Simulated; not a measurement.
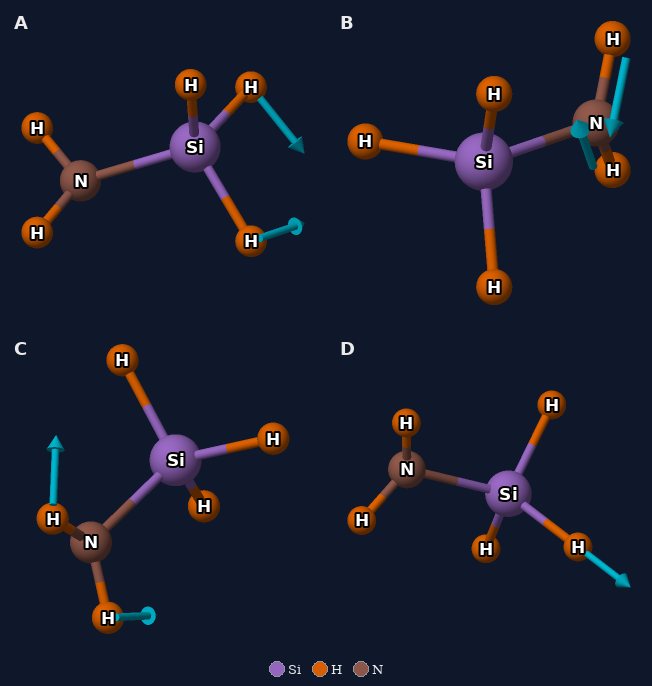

4 normal modes of one molecule or complex, as arrows. Harmonic vibrations computed with RKS PBE0-D4/def2-TZVP at a stationary point of the same level.

### Match the panels to the wavenumbers 924 cm⁻¹, 1585 cm⁻¹, 2175 cm⁻¹, 3603 cm⁻¹.

A: 924 cm⁻¹, H–Si–H bending
B: 3603 cm⁻¹, in-phase stretching of 2 N–H bonds
C: 1585 cm⁻¹, angle bending
D: 2175 cm⁻¹, Si–H stretching

Run time: the PBE0-D4/def2-TZVP vibrational analysis behind this (7 atoms in its input) took 18 s (wall time) on 4 threads (processor not recorded). The program was a development build.
